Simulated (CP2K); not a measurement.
**BH2SF3 (SMILES F[B-](F)(F)[SH2+]) at AM1**

Aim: the vertical ionisation energy of BH2SF3 at AM1, from 2 runs. 

The results are computed with CP2K 2026.2.

3 further runs of the same task are left out: 2 that didn't finish, 1 set aside as unsound or not needed.

**1. Starting point**

BH2SF3: 7 atoms, total charge 0, spin state singlet. As SMILES, `F[B-](F)(F)[SH2+]`. The coordinates come from a GFN2-xTB relaxation.

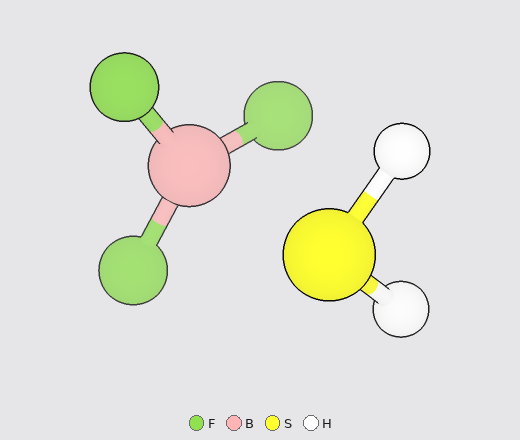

Viewed from a chosen angle; fluorine green, boron pink, sulfur yellow, hydrogen white.

**2. Energy and forces at AM1**

molecule.pdb reads:

```
HETATM    1 F    MOL A   1       0.512  -1.000   1.504  1.00  0.00           F
HETATM    2 B    MOL A   1       0.235  -0.938   0.215  1.00  0.00           B
HETATM    3 F    MOL A   1      -1.029  -1.120  -0.148  1.00  0.00           F
HETATM    4 F    MOL A   1       1.170  -1.286  -0.649  1.00  0.00           F
HETATM    5 S    MOL A   1       0.280   1.424  -0.094  1.00  0.00           S
HETATM    6 H    MOL A   1      -0.910   1.589   0.483  1.00  0.00           H
HETATM    7 H    MOL A   1      -0.258   1.330  -1.311  1.00  0.00           H
END
```

run.inp reads:

```
&GLOBAL
  PROJECT run
  RUN_TYPE ENERGY_FORCE
  PRINT_LEVEL MEDIUM
&END GLOBAL

&FORCE_EVAL
  METHOD QUICKSTEP
  &DFT
    ! Quickstep
    &QS
      METHOD AM1
      EPS_DEFAULT 1.0E-10
      &SE
        &COULOMB
          CUTOFF [angstrom] 50
          RC_RANGE [angstrom] 0
        &END COULOMB
        &EXCHANGE
          CUTOFF [angstrom] 50
          RC_RANGE [angstrom] 0
        &END EXCHANGE
      &END SE
    &END QS
    &POISSON
      PERIODIC NONE
      POISSON_SOLVER ANALYTIC
    &END POISSON
    ! self-consistent field
    &SCF
      SCF_GUESS ATOMIC
      EPS_SCF 1.0E-07
      MAX_SCF 150
      ADDED_MOS 8
      &DIAGONALIZATION
        ALGORITHM STANDARD
      &END DIAGONALIZATION
      &MIXING
        METHOD DIRECT_P_MIXING
        ALPHA 0.4
      &END MIXING
    &END SCF
    &PRINT
      &MOMENTS
        PERIODIC F
        REFERENCE COM
        MAX_MOMENT 1
      &END MOMENTS
      &MO ON
        ENERGIES T
        OCCUPATION_NUMBERS T
        NDIGITS 6
        &EACH
          QS_SCF 0
        &END EACH
        ADD_LAST NUMERIC
      &END MO
      &HIRSHFELD OFF
      &END HIRSHFELD
    &END PRINT
  &END DFT
  ! atoms, cell and kinds
  &SUBSYS
    ! vacuum box
    &CELL
      ABC 18.2 18.9 18.8
      PERIODIC NONE
    &END CELL
    &TOPOLOGY
      COORD_FILE_NAME molecule.pdb
      COORD_FILE_FORMAT PDB
      CONN_FILE_FORMAT OFF
      &CENTER_COORDINATES
      &END CENTER_COORDINATES
    &END TOPOLOGY
  &END SUBSYS
  &PRINT
    &FORCES ON
    &END FORCES
  &END PRINT
&END FORCE_EVAL
```

Started as:

```console
$ OMP_NUM_THREADS=1 cp2k.psmp -i run.inp -o run.out
```

Standard output:

```text
CP2K| version string:                                       CP2K version 2026.2
[...]
 GLOBAL| Method name                                                        CP2K
[...]
 GLOBAL| Run type                                                   ENERGY_FORCE
[...]
 *** WARNING in qs_environment.F:2210 :: More added MOs requested than     ***
 *** available. The full set of unoccupied MOs will be used. Use           ***
 *** 'ADDED_MOS -1' to always use all available MOs and to get rid of this ***
[...]
                             - Atoms:                                          7
[...]
                             - Spherical basis functions:                     22
[...]
 Number of electrons:                                                         32
[...]
     1 P_Mix/Diag. 0.40E+00    0.0     0.83578843       -59.2682345129 -5.93E+01
[...]
    17 DIIS/Diag.  0.60E-07    0.0     0.00000004       -64.4003024430 -7.11E-14
  *** SCF run converged in    17 steps ***
  Core-core repulsion energy [eV]:                           2439.07261711564115
  Core Hamiltonian energy [eV]:                             -2921.23164987809741
  Two-electron integral energy [eV]:                        -2540.52463498441421
  Electronic energy [eV]:                                   -4191.49396737030474
  Total energy [eV]:                                        -1752.42135025466337
  Atomic reference energy [eV]:                              1740.85410212510919
  Heat of formation [kcal/mol]:                              -266.74709990934736
[...]
 SE_DIPOLE| Moment [Debye]          1.60923076      -2.09088626       0.87388497
 SE_DIPOLE| Derivative [a.u.]       0.00000000       0.00000000       0.00000000
 ENERGY| Total FORCE_EVAL ( QS ) energy [hartree]            -64.400302442995269
 FORCES| Atomic forces [hartree/bohr]
 FORCES|   Atom     x               y               z               |f|
 FORCES|      1 -1.37020494E-03  7.41913548E-04 -7.91598281E-03   8.06787959E-03
 FORCES|      2 -5.27898459E-03 -1.11747026E-02  4.54350782E-04   1.23672184E-02
 FORCES|      3  1.22751771E-02  1.54839194E-03  3.59194422E-03   1.28833052E-02
 FORCES|      4 -4.97267754E-03  2.26742588E-03  5.01839262E-03   7.41977133E-03
 FORCES|      5 -6.80223862E-03  3.77904956E-03 -3.25032294E-03   8.43304601E-03
 FORCES|      6  2.41512087E-03  1.61593387E-03  2.53255648E-03   3.85459381E-03
 FORCES|      7  3.73380775E-03  1.22198779E-03 -4.30938355E-04   3.95225029E-03
 FORCES| Sum     7.14706072E-16 -4.16333634E-16  9.57567359E-16
 FORCES| Total atomic force                                       1.26533541E-15
[...]
```

Wall time 0.4 s (1 thread of Arm Neoverse N1, shared host); peak memory 0.14 GiB.

**3. The doublet cation, same level**

molecule.pdb is that of step 2.

mol.inp reads:

```
&GLOBAL
  PROJECT mol
  RUN_TYPE ENERGY_FORCE
  PRINT_LEVEL MEDIUM
&END GLOBAL

&FORCE_EVAL
  METHOD QUICKSTEP
  &DFT
    CHARGE 1
    MULTIPLICITY 2
    SPIN_POLARIZED T
    &QS
      METHOD AM1
      EPS_DEFAULT 1.0E-10
      &SE
        &COULOMB
          CUTOFF [angstrom] 50
          RC_RANGE [angstrom] 0
        &END COULOMB
        &EXCHANGE
          CUTOFF [angstrom] 50
          RC_RANGE [angstrom] 0
        &END EXCHANGE
      &END SE
    &END QS
    &POISSON
      PERIODIC NONE
      POISSON_SOLVER ANALYTIC
    &END POISSON
    &SCF
      SCF_GUESS ATOMIC
      EPS_SCF 1.0E-07
      MAX_SCF 80
      ADDED_MOS 2
      &DIAGONALIZATION
        ALGORITHM STANDARD
      &END DIAGONALIZATION
      &MIXING
        METHOD DIRECT_P_MIXING
        ALPHA 0.4
      &END MIXING
    &END SCF
    &PRINT
      &MOMENTS
        PERIODIC F
        REFERENCE COM
        MAX_MOMENT 1
      &END MOMENTS
      &MO ON
        ENERGIES T
        OCCUPATION_NUMBERS T
        NDIGITS 6
        &EACH
          QS_SCF 0
        &END EACH
        ADD_LAST NUMERIC
      &END MO
      &HIRSHFELD OFF
      &END HIRSHFELD
    &END PRINT
  &END DFT
  &SUBSYS
    ! box in angstrom
    &CELL
      ABC 18.2 18.9 18.8
      PERIODIC NONE
    &END CELL
    &TOPOLOGY
      COORD_FILE_NAME molecule.pdb
      COORD_FILE_FORMAT PDB
      CONN_FILE_FORMAT OFF
      &CENTER_COORDINATES
      &END CENTER_COORDINATES
    &END TOPOLOGY
  &END SUBSYS
  &PRINT
    &FORCES ON
    &END FORCES
  &END PRINT
&END FORCE_EVAL
```

Started as:

```console
$ OMP_NUM_THREADS=1 cp2k.psmp mol.inp > mol.out
```

Standard output:

```text
CP2K| version string:                                       CP2K version 2026.2
[...]
 GLOBAL| Method name                                                        CP2K
[...]
 GLOBAL| Run type                                                   ENERGY_FORCE
[...]
                             - Atoms:                                          7
[...]
                             - Spherical basis functions:                     22
[...]
 Number of electrons:                                                         16
[...]
     1 P_Mix/Diag. 0.40E+00    0.0     0.65889684       -58.5854598295 -5.86E+01
[...]
    25 DIIS/Diag.  0.35E-07    0.0     0.00000002       -64.0231670792 -8.53E-14
  *** SCF run converged in    25 steps ***
  Core-core repulsion energy [eV]:                           2439.07261711564115
  Core Hamiltonian energy [eV]:                             -2857.58965343351792
  Two-electron integral energy [eV]:                        -2647.28387757584369
  Electronic energy [eV]:                                   -4181.23159222143931
  Total energy [eV]:                                        -1742.15897510579862
  Atomic reference energy [eV]:                              1740.85410212510919
  Heat of formation [kcal/mol]:                               -30.09108816985027
[...]
 SE_DIPOLE| Moment [Debye]          1.21689527      -8.38429092       1.59950695
 SE_DIPOLE| Derivative [a.u.]       0.00000000       0.00000000       0.00000000
 ENERGY| Total FORCE_EVAL ( QS ) energy [hartree]            -64.023167079245894
 FORCES| Atomic forces [hartree/bohr]
 FORCES|   Atom     x               y               z               |f|
 FORCES|      1 -3.31603855E-03  1.35965425E-02 -1.95273406E-02   2.40245522E-02
 FORCES|      2 -4.00116252E-03 -6.35753225E-02  8.06592745E-03   6.42097354E-02
 FORCES|      3  2.22309101E-02  1.79699780E-02  4.41810218E-03   2.89249563E-02
 FORCES|      4 -1.20118691E-02  1.74829012E-02  1.00832959E-02   2.34863724E-02
 FORCES|      5 -6.75417453E-03  9.36448726E-03 -3.94626172E-03   1.22018637E-02
 FORCES|      6  9.47185417E-04  2.92445254E-03  2.86543956E-03   4.20241916E-03
 FORCES|      7  2.90514925E-03  2.23696105E-03 -1.95916275E-03   4.15718722E-03
 FORCES| Sum     8.88178420E-16 -1.66533454E-16 -1.70696790E-15
 FORCES| Total atomic force                                       1.93140718E-15
[...]
```

It took 0.46 s on 1 thread of Arm Neoverse N1, shared host; peak memory 0.14 GiB.

**4. Results**

At AM1:

| quantity | value |
| --- | --- |
| singlet BH2SF3: total energy | -64.40030 Eh |
| singlet BH2SF3: dipole moment | 2.78 D |
| singlet BH2SF3: HOMO energy | -10.48 eV |
| singlet BH2SF3: LUMO energy | 0.10 eV |
| singlet BH2SF3: HOMO–LUMO gap | 10.58 eV |
| singlet BH2SF3: heat of formation at this unrelaxed shape | -266.7 kcal/mol |
| singlet BH2SF3: largest force on an atom | 0.662 eV/Å |
| doublet cation: total energy | -64.02317 Eh |
| doublet cation: HOMO energy (highest over α and β) | -19.06 eV |
| doublet cation: LUMO energy (lowest over α and β) | -10.06 eV |
| doublet cation: heat of formation at this unrelaxed shape | -30.1 kcal/mol |
| doublet cation: largest force on an atom | 3.302 eV/Å |
| vertical ionisation energy (to the doublet cation) | 10.262 eV |

The vertical ionisation energy comes to 10.26 eV (237 kcal/mol). The largest force (singlet BH2SF3) is 0.66 eV/Å: the shape isn't a stationary point for this species at this level.
